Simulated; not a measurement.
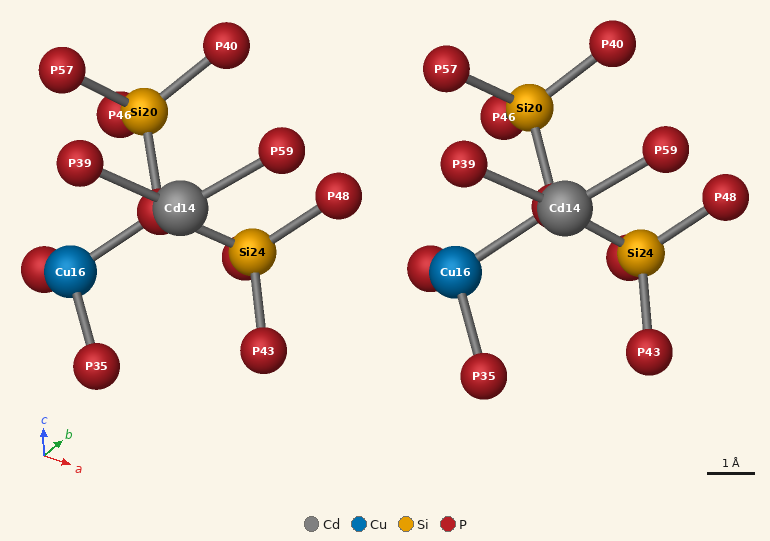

Two geometries of a defect cell of composition Cd15CuSi16P32 (cell charge +1), drawn at one scale. One is the start of a relaxation, the other its converged end. Style: ball-and-stick. Shown: the atoms within 4.2 Å of the atom that moves most (axes of the cell of the calculation (origin shifted)), from a free direction.

The calculation used an electronic-structure code, DFT, PBEsol, PAW, plane waves. Settings: plane-wave cutoff 420 eV; k-point mesh 1 × 1 × 1; mesh shifted by (0.25, 0.25, 0.25); no spin polarisation; atoms relaxed in a fixed cell; force threshold 0.03 eV/Å; at most 80 steps.

### Which one is relaxed?

The left one is the relaxed one. The atoms of the start lie slightly off their symmetric places, so part of the fall in energy undoes that. The atom that moves furthest is a P atom (0.24 Å along [−3 −2 −2]). By element the largest moves are P 0.24 Å, Si 0.09 Å, Cd 0.07 Å, Cu 0.02 Å. The cell stays as it was. Among the contacts that change: Cu–P 2.553 → 2.310 Å, Cu–P 2.523 → 2.298 Å, Cu–P 2.523 → 2.328 Å, Cd–P 2.489 → 2.548 Å. Among the angles between lasting bonds that change: P–Si–P 108.9° → 115.1°, Si–P–Si 117.5° → 111.6°, Cu–P–Si 105.7° → 111.3°. After 4 geometry steps the energy has fallen by 1.008 eV per cell of the calculation. Largest force component: 1.2 eV/Å at the start, 0.027 eV/Å at the end.

Limits of the set-up: the cell is charged, on a uniform background, and energies carry no finite-size correction.

The PBEsol relaxation behind this (64 atoms in its input) took 7.3 s of wall time on one NVIDIA GB300 GPU, with 8 threads of Arm Neoverse V2. Command: `dft run in.yaml --threads 8 --pin off --max-ram 118750MiB --runs-dir r --events-out ev --progress --plain --backend cuda --devices 0,`. The host was shared with other jobs. The program was a development build.
